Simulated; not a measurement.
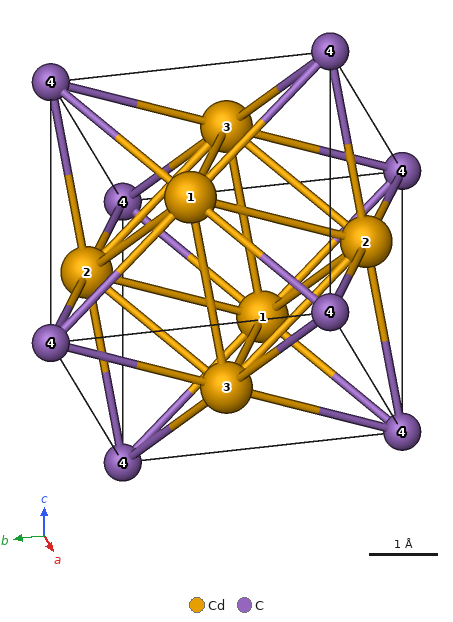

The structure (ball-and-stick view of the cell of the calculation, seen at an oblique angle; atoms are numbered from 1 in the order of the input).

## Single-point calculation of Cd3C (part 1 of 3)

Cd3C (4 atoms in the cell), computed with DFT r2SCAN, scalar-relativistic, plane waves, PAW, spin-polarised.

The structure was made by swapping elements on the sites of another compound; it need not be a known phase. It belongs to a series of runs on one base structure; here: Cu3Au (L1_2) type (Pm-3m, No. 221). Figures and captions count atoms from 1; the log counts them from 0 in places.

**Input**
```yaml
crystal:
  lattice:
    - [4.2608049762, 0.0, 0.0]
    - [0.0, 4.2608049762, 0.0]
    - [0.0, 0.0, 4.2608049762]
  atoms:
    - { symbol: Cd, position: [0.0, 0.5, 0.5] }
    - { symbol: Cd, position: [0.5, 0.0, 0.5] }
    - { symbol: Cd, position: [0.5, 0.5, 0.0] }
    - { symbol: C, position: [0.0, 0.0, 0.0], spin: 1.0 }
basis:
  ecutwfc: 500
kpoints:
  mp_grid: { grid: [4, 4, 4] }
hamiltonian:
  xc: r2scan
scf:
  occupations: { method: gaussian, width: 0.1 }
  lower_state_search: "off"
output:
  forces: true
  stress: true
  eigenvalues: true
  populations: true
magnetization:
  spin_polarized: true
```

Launch command:
```bash
dft run input.yaml --threads 1 --pin off --max-ram 2560MiB --backend cpu --events-out ev --progress --plain --runs-dir out
```

**Output**
```
Engine: dft, x86_64-unknown-linux-gnu
Pseudopotentials: kind: paw
Pseudopotential: Cd, paw, valence charge 20, recommended cutoff 500 eV (meta_gga), Cd.paw
Pseudopotential: C, paw, valence charge 4, recommended cutoff 500 eV (meta_gga), C.paw
Functional definition: r2SCAN
  parameter k0 = 0.174
  parameter k1 = 0.065
  parameter a1 = 4.9479
  exchange = r2scan_x(k0 = k0, k1 = k1, a1 = a1)
  correlation = r2scan_c
Crystal: 4 atoms, lattice volume = 77.353 Å³
Basis set: ecut = 500 eV, 1935 PW (Γ), exchange–correlation on 128×128×128 points (64 copies of the dense FFT grid, shifted against one another)
Bands: 39, of which v1, the nominal top of the filled ones, is band 32 counted from 1 (31 counted from 0)
Symmetry: 48 space group operations
Space group: Pm-3m (ITA 221), of the structure as read, at distance tolerance 4.3e-5 Å
Magnetic group: BNS 221.92 (UNI 1594), of the structure as read, at distance tolerance 4.3e-5 Å
k-points: 10 of 64
Non-local potential: Cd, projectors of the file, l = 0: 3, l = 1: 2, l = 2: 2, l = 3: 1
Non-local potential: C, projectors of the file, l = 0: 2, l = 1: 2, l = 2: 1
PAW form: soft (Blöchl's): semilocal exchange-correlation on the pseudo side does not see the compensation charge
PAW frozen core: Cd, regenerated for the run's functional (the file was generated under x = pbe(κ = 0.804, μ = 0.2195149727645171), c = pbe(β = 0.06672455060314922))
PAW frozen core: C, regenerated for the run's functional (the file was generated under x = pbe(κ = 0.804, μ = 0.2195149727645171), c = pbe(β = 0.06672455060314922))
PAW one-centre angular grid: Cd, 590 points (default); XC on 160 Gauss nodes
PAW one-centre angular grid: C, 302 points (default); XC on 239 of its mesh's 2573 points in the sphere
Initial density: superposition of atomic densities (chi_scale 0.1, normalization cell, long waves kept (reshape's long-wave potential 0.01 eV rms))
Starting moments: Σ|m| = 1 μB on 1 of 4 sites
Initial wavefunctions: pseudopotential atomic-orbital guess
Functional: x = r2scan, c = r2scan; τ floored in thin density (d = 2e-4 eV/Å³)
iter 1 solved again at ethr=1.65e-3 eV; its pass at ethr=3.10e-3 eV (dr2=1.06e0 eV) is discarded
```

Timing: the r2SCAN single point behind this (4 atoms in its input) took 45 s (wall time) on one thread of Intel Xeon 6975P-C (Granite Rapids), with a peak memory of 0.58 GiB. The host was shared, so the time is rough. The program was a development build.
